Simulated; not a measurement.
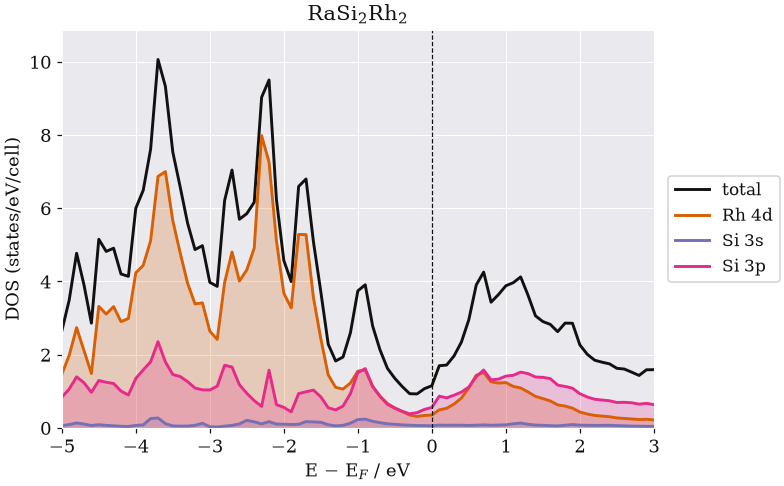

Density of states. Energies are counted from the Fermi level. The partial curves are projected on Löwdin-orthogonalised atomic shells.

System: RaSi$_{2}$Rh$_{2}$, space group I4/mmm (No. 139), 5 atoms in the cell, ThCr2Si2 type.

```xyz
5
Lattice="-2.0706 2.0706 6.3508 2.0706 -2.0706 6.3508 2.0706 2.0706 -6.3508" Properties=species:S:1:pos:R:3 pbc="T T T"
Ra    0.0000    0.0000    0.0000
Rh    0.0000    2.0706    3.1754
Rh    2.0706    0.0000    3.1754
Si    0.0000    0.0000    4.3376
Si    0.0000    0.0000    8.3639
```

Computed with an electronic-structure code: DFT PBE, scalar-relativistic, plane waves, PAW, no spin polarisation, 6×6×6 k mesh, 600 eV cutoff, Gaussian smearing of 0.05 eV.

> What is the density of states at the Fermi level?

It is a metal. The density of states at the Fermi level is about 1.3 per eV and cell (mean within 0.25 eV), or 0.26 per atom.

> Which states dominate at the Fermi level?

By projected weight, the states within 0.3 eV of the Fermi level are Si 3p (55 %) and Rh 4d (35 %).

The structure was built from a prototype or by substitution, so it need not be a known phase. Spin-orbit coupling is left out, which matters for Ra.

Run time: the PBE single point behind this (5 atoms in its input) took 14 s (wall time) on 4 threads of Arm Neoverse N1, with a peak memory of 0.92 GiB. Launch command: `dft run input.yaml --threads 4 --pin off --max-ram 8192MiB --backend cpu --events-out ev --progress --plain --runs-dir out`. The host was shared, so the time is rough. The program was a development build.
